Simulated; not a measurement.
# Simulated STM of Ta(100)-(2x1) missing row, part 3 of 3

Wanted: filled- and empty-state images of Ta(100)-(2x1) missing row.

Plane-wave DFT, PBE, built-in PAW (the session's first sound run).

So far, work function, upper face (eV): step 2 (relaxation, PBE) 3.61; step 3 (images and spectra, PBE) 3.60; step 4 (another functional: hamiltonian.xc = "lda") 3.89.

**5. Another functional: hamiltonian.xc = "r2scan"**

This step: plane-wave DFT, r2SCAN, built-in PAW; Tersoff-Hamann images, but for the change named below.

The geometry is kept and the functional is r2SCAN; other changes against the main runs: but for the change named below files and cutoff 420 → 500.

Input file input.yaml:

```yaml
crystal:
  lattice:
    - [6.62, 0.0, 0.0]
    - [0.0, 3.31, 0.0]
    - [0.0, 0.0, 23.62]
  atoms:
    - { symbol: Ta, position: [0.0, 0.0, 0.3598645216] }
    - { symbol: Ta, position: [0.5, 0.0, 0.3598645216] }
    - { symbol: Ta, position: [0.25, 0.5, 0.4299322608] }
    - { symbol: Ta, position: [0.75, 0.5, 0.4299322608] }
    - { symbol: Ta, position: [0.0, 0.0, 0.4986553897] }
    - { symbol: Ta, position: [0.5, 0.0, 0.5001017407] }
    - { symbol: Ta, position: [0.2439604565, 0.5, 0.5701838891] }
    - { symbol: Ta, position: [0.7560395435, 0.5, 0.5701838891] }
    - { symbol: Ta, position: [0.0, 0.0, 0.6294528773] }
kpoints:
  mp_grid: { grid: [10, 18, 1] }
hamiltonian:
  xc: r2scan
scf:
  occupations: { method: fermi_dirac, width: 0.05 }
  convergence: { dr2_threshold: 1.0e-09 }
  n_extra_bands: 20
efield:
  axis: 3
  dipole_correction: true
  ramp_position: 0.97
  ramp_width: 0.06
output:
  band_densities: [{ e_range: [-0.5, 0] }, { e_range: [0, 0.5] }]
  write_potential: true
  write_density: true
  volumetric_format: npy
```

The run is started by

```
dft run input.yaml --threads 4 --pin off --max-ram 6144MiB --backend cpu --events-out ev --progress --plain --runs-dir out
```

Numbers of over 12 decimals in the logs are rounded to 6 here.

Log:

```text
[...]
Crystal: 9 atoms, lattice volume = 517.566 Å³
Basis set: ecut = 500 eV, 13075 PW (Γ), exchange–correlation on 200×100×720 points (64 copies of the dense FFT grid, shifted against one another)
Bands: 79, of which v1, the nominal top of the filled ones, is band 59 counted from 1 (58 counted from 0)
Symmetry: 4 space group operations
[...]
k-points: 60 of 180
[...]
SCF iter   1: F=—  HF=-89490.670765 eV  |F-HF|=—  |Δ(HF+E_count)|=         —  Δρ=8.73e-3  dr2=4.69e0  dr2_τ=1.97e-1  ethr=1.77e-3  p=-0.005 e·Å  D=-1.65e-3 V/Å  ΔV_dip=0.04 eV  dr2_dipole=4.11e-1  V_vac-E_F(+/−)=4.21/4.17 eV  ⟨swp⟩=9.5  Hψ=22549  notcnv=0  defer=200
[...]
SCF iter  12: F=-89490.604924 eV  HF=-89490.604924 eV  |F-HF|=1.60e-10  |Δ(HF+E_count)|=   1.54e-9  Δρ=1.45e-7  dr2=3.57e-10  dr2_τ=2.43e-11  ethr=1.00e-12  p=0.061 e·Å  D=2.14e-2 V/Å  ΔV_dip=-0.51 eV  dr2_dipole=3.38e-11  V_vac-E_F(+/−)=3.53/4.04 eV  ⟨swp⟩=16.2  Hψ=18585  notcnv=0
SCF 1 converged in 12 iterations: F = -89490.604924 eV  dr2 = 3.57e-10
[...]
SCF converged after 12 iterations
Free energy (F): -89490.604924 eV
[...]
Internal energy: -89490.540845 eV  (E = F + TS)
E sigma→0 (E₀):  -89490.572885 eV
Entropy (-TS):   -0.064079 eV (-7.120 meV/atom)
Fermi energy:    3.420948 eV
Dipole field:    D = 0.021452 V/Å  (p = 0.061357 e·Å, saw-weighted, corrected)
Work function:   Φ+ = 3.5313 eV   Φ− = 4.0380 eV
[...]
--- Band table (eV; the first three rows and the last of 60) ---
  k-point 0: bands = [... 55 lower, 3.3394, 3.3539, 3.7692, 3.9284, 3.9349, 4.2206, 4.2361, 4.2417, ... 16 higher]
  k-point 1: bands = [... 55 lower, 3.3426, 3.5016, 3.7435, 3.8794, 3.9904, 4.0073, 4.2102, 4.2306, ... 16 higher]
  k-point 2: bands = [... 55 lower, 3.4195, 3.5843, 3.6165, 3.7860, 3.8209, 4.0432, 4.1311, 4.2378, ... 16 higher]
  k-point 59: bands = [... 55 lower, 2.7610, 2.8319, 3.0719, 3.0905, 3.1928, 3.8461, 3.8760, 3.9292, ... 16 higher]
--- Band densities, each state counted as filled ---
  window                                       electrons  max residual (eV)  cut levels
  e_range: [-0.5, 0]                            4.888889             4.6e-6           0
  e_range: [0, 0.5]                             5.022222             1.1e-4           0
```

It took 46 s on 4 threads of AMD EPYC 9R45, shared host; peak memory 4.2 GiB.

This step gave:

| Quantity | Value |
| --- | --- |
| energy at zero smearing | -89490.5729 eV |
| work function, upper face | 3.531 eV |
| work function, lower face | 4.038 eV |
| dipole along the normal | 0.06136 e·Å |
| decay constant at -0.5 V | 1.062 Å⁻¹ |
| decay constant at +0.5 V | 0.9883 Å⁻¹ |
| step between the vacuum levels | -0.5067 eV |

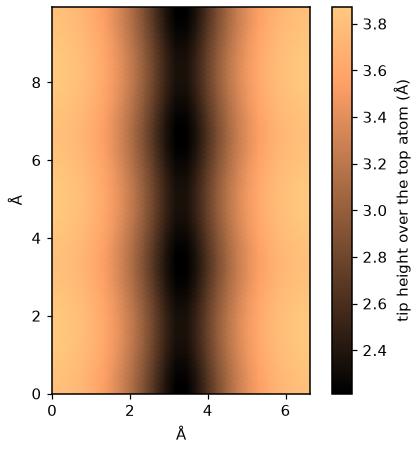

Tip height over the top atom over a1 and a2. Constant current at the density 7.664e-05 e/Å^3, sample bias -0.5 V. The cell is repeated, with its origin at the lower left corner.

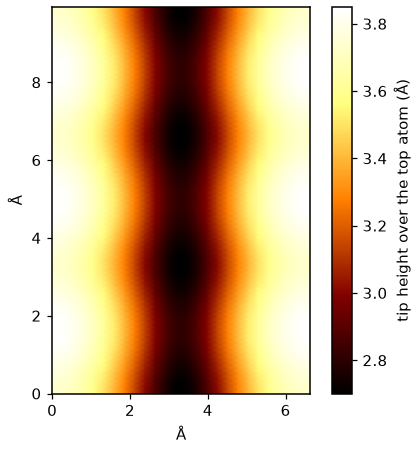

Tip height over the top atom over a1 and a2. Constant current at the density 1.535e-04 e/Å^3, sample bias +0.5 V. The cell is repeated, with its origin at the lower left corner.

The work function comes to 3.53 eV, -0.07 eV from the first level.

**6. Varying the input**

This step: plane-wave DFT, PBE, built-in PAW; Tersoff-Hamann images.

A run with a changed input: it repeats the earlier run that gave the images with kpoints.mp_grid.grid from [10, 18, 1] to [3, 5, 1]; its output block differs too.

input.yaml, as its differences from that of step 5:

```diff
@@ -16,5 +16,5 @@
 kpoints:
-  mp_grid: { grid: [10, 18, 1] }
+  mp_grid: { grid: [3, 5, 1] }
 hamiltonian:
-  xc: r2scan
+  xc: pbe
 scf:
```

Log:

```text
[...]
Crystal: 9 atoms, lattice volume = 517.566 Å³
Basis set: ecut = 420 eV, 10171 PW (Γ)
Bands: 79, of which v1, the nominal top of the filled ones, is band 59 counted from 1 (58 counted from 0)
Symmetry: 4 space group operations
[...]
k-points: 6 of 15
[...]
SCF iter   1: F=—  HF=-89382.773120 eV  |F-HF|=—  |Δ(HF+E_count)|=         —  Δρ=6.69e-3  dr2=2.47e0  ethr=1.77e-3  p=-0.005 e·Å  D=-1.65e-3 V/Å  ΔV_dip=0.04 eV  dr2_dipole=6.40e-2  V_vac-E_F(+/−)=4.14/4.10 eV  ⟨swp⟩=9.8  Hψ=2358  notcnv=0  defer=14
[...]
SCF iter  12: F=-89382.645211 eV  HF=-89382.645211 eV  |F-HF|=3.93e-10  |Δ(HF+E_count)|=  4.80e-10  Δρ=1.51e-7  dr2=4.60e-10  ethr=1.00e-12  p=0.043 e·Å  D=1.49e-2 V/Å  ΔV_dip=-0.35 eV  dr2_dipole=4.62e-11  V_vac-E_F(+/−)=3.64/3.99 eV  ⟨swp⟩=15.5  Hψ=1747  notcnv=0
SCF 1 converged in 12 iterations: F = -89382.645211 eV  dr2 = 4.60e-10
[...]
SCF converged after 12 iterations
Free energy (F): -89382.645211 eV
[...]
Internal energy: -89382.580603 eV  (E = F + TS)
E sigma→0 (E₀):  -89382.612907 eV
Entropy (-TS):   -0.064609 eV (-7.179 meV/atom)
Fermi energy:    3.424160 eV
Dipole field:    D = 0.014938 V/Å  (p = 0.042725 e·Å, saw-weighted, corrected)
Work function:   Φ+ = 3.6353 eV   Φ− = 3.9881 eV
[...]
--- Band table (eV; the first three rows and the last of 6) ---
  k-point 0: bands = [... 55 lower, 3.3871, 3.3886, 3.7289, 3.9244, 3.9293, 4.1977, 4.2183, 4.2188, ... 16 higher]
  k-point 1: bands = [... 55 lower, 3.1142, 3.2359, 3.4321, 3.5060, 3.7776, 4.0635, 4.0792, 4.3450, ... 16 higher]
  k-point 2: bands = [... 55 lower, 2.9704, 3.0452, 3.1317, 3.6035, 3.9103, 4.0989, 4.1222, 4.4813, ... 16 higher]
  k-point 5: bands = [... 55 lower, 2.6711, 2.9616, 3.1053, 3.1337, 3.3393, 3.7841, 3.9972, 4.0786, ... 16 higher]
--- Band densities, each state counted as filled ---
  window                                       electrons  max residual (eV)  cut levels
  e_range: [-0.5, 0]                            6.800000             3.4e-6           0
  e_range: [0, 0.5]                             4.800000             1.2e-4           0
```

Run time: 3 s. Hardware: 4 threads; peak memory 1.2 GiB; 11 s of CPU time.

```
                                      quantity  this run  earlier run  difference
                work function, upper face (eV)     3.635        3.601       0.035
                work function, lower face (eV)     3.988        4.006      -0.018
                 dipole along the normal (e·Å)   0.04273      0.04910     -0.0064
                decay constant at -0.5 V (Å⁻¹)     1.033        1.033      8.2e-5
corrugation at -0.5 V, setpoint from 3.5 Å (Å)     1.753        1.807      -0.054
                decay constant at +0.5 V (Å⁻¹)    0.9451       0.9606      -0.015
corrugation at +0.5 V, setpoint from 3.5 Å (Å)     1.384        1.188        0.20
```

What moves beyond 0.01 in its unit (for the dipole 0.5 % and 5e-5 e·Å, for corrugations under 0.1 Å a tenth of their size): dipole along the normal (-0.00638 e·Å), corrugation at +0.5 V, setpoint from 3.5 Å (+0.196 Å), corrugation at -0.5 V, setpoint from 3.5 Å (-0.0544 Å), work function, upper face (+0.0346 eV) and work function, lower face (-0.0181 eV), among others.

The change shows in the results, which are not taken further.

**7. A changed input**

This step: plane-wave DFT, PBE, built-in PAW; Tersoff-Hamann images, but for the change named below.

Another changed input: it repeats the earlier run that gave the images with scf.occupations.method from fermi_dirac to cold, scf.occupations.width from 0.05 to 0.025 and magnetization to spin_polarized: true; its output block differs too.

input.yaml, as its differences from that of step 6:

```diff
@@ -16,3 +16,3 @@
 kpoints:
-  mp_grid: { grid: [3, 5, 1] }
+  mp_grid: { grid: [10, 18, 1] }
 hamiltonian:
@@ -20,3 +20,3 @@
 scf:
-  occupations: { method: fermi_dirac, width: 0.05 }
+  occupations: { method: cold, width: 0.025 }
   convergence: { dr2_threshold: 1.0e-09 }
@@ -33 +33,3 @@
   volumetric_format: npy
+magnetization:
+  spin_polarized: true
```

Log:

```text
[...]
Crystal: 9 atoms, lattice volume = 517.566 Å³
Basis set: ecut = 420 eV, 10171 PW (Γ)
Bands: 79, of which v1, the nominal top of the filled ones, is band 59 counted from 1 (58 counted from 0)
Symmetry: 4 space group operations
[...]
k-points: 60 of 180
[...]
SCF iter   1: F=—  HF=-89391.647578 eV  |F-HF|=—  |Δ(HF+E_count)|=         —  Δρ=2.12e-2 (↑2.12e-2 ↓2.12e-2)  dr2=9.92e1  dr2_m=0.00e0  M=0.000 μB ∫|m|=0.000 μB  β_m=0.30  ethr=3.10e-3  p=0.000 e·Å  D=1.80e-8 V/Å  ΔV_dip=-0.00 eV  dr2_dipole=4.81e0  V_vac-E_F(+/−)=7.18/7.18 eV  ⟨swp⟩=10.0  Hψ=23719  notcnv=0  defer=179
[...]
spin=Collinear: LDOS preconditioning applied to the charge; magnetization (m = ρ↑ − ρ↓) channel mixes plain (no charge-response kernel on spin).
SCF iter   2: F=—  HF=-89384.959594 eV  |F-HF|=—  |Δ(HF+E_count)|=    6.69e0  S|Δr|=    0.00e0  Δρ=1.60e-2 (↑1.60e-2 ↓1.60e-2)  dr2=7.88e1  dr2_m=0.00e0  M=0.000 μB ∫|m|=0.000 μB  β_m=0.26  ethr=3.10e-3  p=-0.347 e·Å  D=-1.21e-1 V/Å  ΔV_dip=2.86 eV  dr2_dipole=3.19e1  V_vac-E_F(+/−)=5.27/2.41 eV  ⟨swp⟩=4.8  Hψ=10770  notcnv=0  defer=771
density mixer auto → msr1: a metal under ldos (density of states about μ 2.37 of a free-electron gas's, 78 screened modes)
SCF iter   3: F=—  HF=-89383.430191 eV  |F-HF|=—  |Δ(HF+E_count)|=    1.53e0  S|Δr|=    0.00e0  Δρ=9.09e-3 (↑9.09e-3 ↓9.09e-3)  dr2=6.75e0  dr2_m=0.00e0  M=0.000 μB ∫|m|=0.000 μB  β_m=0.54  ethr=3.10e-3  p=-0.102 e·Å  D=-3.57e-2 V/Å  ΔV_dip=0.84 eV  dr2_dipole=3.20e-3  V_vac-E_F(+/−)=5.16/4.32 eV  ⟨swp⟩=3.4  Hψ=7563  notcnv=0  defer=814
[...]
SCF iter  21: F=-89382.590985 eV  HF=-89382.590985 eV  |F-HF|=4.37e-11  |Δ(HF+E_count)|=  3.49e-10  S|Δr|=    0.00e0  Δρ=6.43e-8 (↑6.43e-8 ↓6.43e-8)  dr2=1.50e-10  dr2_m=0.00e0  M=0.000 μB ∫|m|=0.000 μB  ethr=1.00e-12  p=0.054 e·Å  D=1.87e-2 V/Å  ΔV_dip=-0.44 eV  dr2_dipole=1.67e-12  V_vac-E_F(+/−)=3.58/4.02 eV  ⟨swp⟩=18.2  Hψ=24716  notcnv=0
SCF 1 converged in 21 iterations: F = -89382.590985 eV  dr2 = 1.50e-10
[...]
this state was not tested for a lower state beside it, because cold or Methfessel-Paxton smearing, or corrected tetrahedra, fill the levels in a way that the test cannot read (fill_not_monotonic; see scf.lower_state_search)
SCF converged after 21 iterations
Magnetization: 0.0000 μB (58.5000 up, 58.5000 down)
Absolute magnetization: 0.0000 μB (∫|ρ↑−ρ↓|)
[...]
Per-site moments (μB) at R_I (Å): [(0.0, 1.182449), (0.0, 1.182449), (0.0, 1.174934), (0.0, 1.174934), (0.0, 1.174934), (0.0, 1.183022), (0.0, 1.115057), (0.0, 1.115057), (0.0, 1.115057)]
Free energy (F): -89382.590985 eV
[...]
Internal energy: -89382.590318 eV  (E = F + TS)
E sigma→0 (E₀):  -89382.590763 eV
Entropy (-TS):   -0.000667 eV (-0.074 meV/atom)
Fermi energy:    3.456272 eV
Step filling:    the computed levels leave a gap of 0.0010 eV = 0.0 smearing widths at the electron count; against every level under it full and every level over it empty, smearing changes F+E_penalty+E_count by -0.635 meV and its σ→0 estimate by -0.413 meV
Dipole field:    D = 0.018706 V/Å  (p = 0.053504 e·Å, saw-weighted, corrected)
Work function:   Φ+ = 3.5767 eV   Φ− = 4.0185 eV
[...]
--- Band table (eV; the first three rows and the last of 120) ---
  k-point 0 ↑: bands = [... 55 lower, 3.3758, 3.3811, 3.7108, 3.8875, 3.8935, 4.1737, 4.1791, 4.1901, ... 16 higher]
  k-point 1 ↑: bands = [... 55 lower, 3.3751, 3.5428, 3.6933, 3.8428, 3.9380, 3.9580, 4.1894, 4.1981, ... 16 higher]
  k-point 2 ↑: bands = [... 55 lower, 3.4252, 3.5855, 3.6488, 3.7452, 3.8084, 4.0061, 4.0772, 4.2057, ... 16 higher]
  k-point 59 ↓: bands = [... 55 lower, 2.8828, 2.9281, 3.1236, 3.2123, 3.3149, 3.7988, 3.8283, 4.0214, ... 16 higher]
--- Band densities, each state counted as filled ---
  window                                       electrons  max residual (eV)  cut levels
  e_range: [-0.5, 0]                 2.622222 + 2.622222             3.6e-6           0
  e_range: [0, 0.5]                  2.900000 + 2.900000             3.1e-4           0
```

Wall time 46 s (4 threads); peak memory 4.4 GiB.

Numbers from this step:

- energy at zero smearing: -89382.5908 eV
- work function, upper face: 3.577 eV
- work function, lower face: 4.018 eV
- dipole along the normal: 0.05350 e·Å
- decay constant at -0.5 V: 1.030 Å⁻¹
- corrugation at -0.5 V, setpoint from 3.5 Å, polarised tip: 1.776 Å
- decay constant at +0.5 V: 0.9588 Å⁻¹
- corrugation at +0.5 V, setpoint from 3.5 Å, polarised tip: 1.197 Å
- step between the vacuum levels: -0.4418 eV

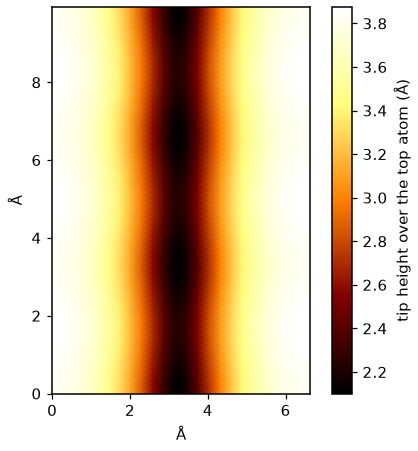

Tip height over the top atom over a1 and a2. Constant current at the density 9.264e-05 e/Å^3, sample bias -0.5 V. The cell is repeated, with its origin at the lower left corner.

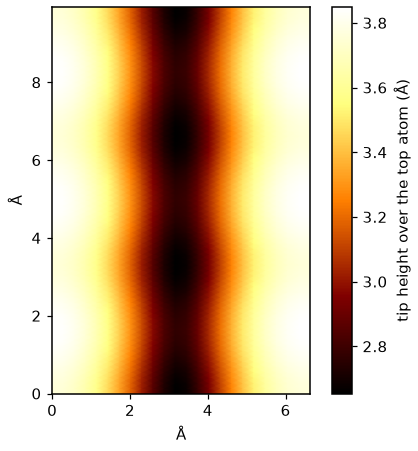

Tip height over the top atom over a1 and a2. Constant current at the density 1.569e-04 e/Å^3, sample bias +0.5 V. The cell is repeated, with its origin at the lower left corner.

| quantity | this run | earlier run | difference |
| --- | --- | --- | --- |
| work function, upper face (eV) | 3.577 | 3.601 | -0.024 |
| work function, lower face (eV) | 4.018 | 4.006 | 0.012 |
| dipole along the normal (e·Å) | 0.05350 | 0.04910 | 0.0044 |
| decay constant at -0.5 V (Å⁻¹) | 1.030 | 1.033 | -0.0028 |
| corrugation at -0.5 V, setpoint from 3.5 Å (Å) | 1.776 | 1.807 | -0.031 |
| decay constant at +0.5 V (Å⁻¹) | 0.9588 | 0.9606 | -0.0017 |
| corrugation at +0.5 V, setpoint from 3.5 Å (Å) | 1.197 | 1.188 | 0.0095 |

What moves beyond 0.01 in its unit (for the dipole 0.5 % and 5e-5 e·Å, for corrugations under 0.1 Å a tenth of their size): dipole along the normal (+0.0044 e·Å), corrugation at -0.5 V, setpoint from 3.5 Å (-0.0307 Å), work function, upper face (-0.024 eV) and work function, lower face (+0.0123 eV).

**8. Summary of results**

- work function: 3.60 eV
- filled states, sample bias -0.1 V, setpoint the mean density at 3.5 Å: corrugation 1.7 Å, highest 1.7 Å off the nearest upper atom (Ta)
- filled states, sample bias -0.5 V, setpoint the mean density at 3.5 Å: corrugation 1.8 Å, highest 1.7 Å off the nearest upper atom (Ta)
- filled states, sample bias -1 V, setpoint the mean density at 3.5 Å: corrugation 1.4 Å, highest 1.7 Å off the nearest upper atom (Ta)
- empty states, sample bias +0.1 V, setpoint the mean density at 3.5 Å: corrugation 1.4 Å, highest 1.7 Å off the nearest upper atom (Ta)
- empty states, sample bias +0.5 V, setpoint the mean density at 3.5 Å: corrugation 1.2 Å, highest 1.7 Å off the nearest upper atom (Ta)
- empty states, sample bias +1 V, setpoint the mean density at 3.5 Å: corrugation 1.2 Å, highest 1.7 Å off the nearest upper atom (Ta)

In words: The bright spots lie over a site between the upper atoms in the filled states and over a site between the upper atoms in the empty states, with corrugations from 1.2 to 1.8 Å. Between 3 and 5 Å the density falls as exp(−2κz) with κ from 0.88 to 1.08 Å⁻¹, so the current drops by a factor of 5.9 to 8.7 per ångström. Windows of 0.1 eV or less hold few states of the mesh, so their images are sensitive to sampling. The Tersoff-Hamann model takes an s-wave tip and leaves out forces between tip and sample. The in-plane cell was held at the value typed in, not relaxed. Spin-orbit coupling is left out, which matters for the bands of elements this heavy.

[Logs are printed without paths, hosts, clocks, repeated set-up lines and the standing remarks that a program may print on its own settings, such as how far it seeks lower states.]

[Hosts, paths, dates, database ids (printed as entryN), source tags and the programs' standing remarks are cut or masked in the printed files.]
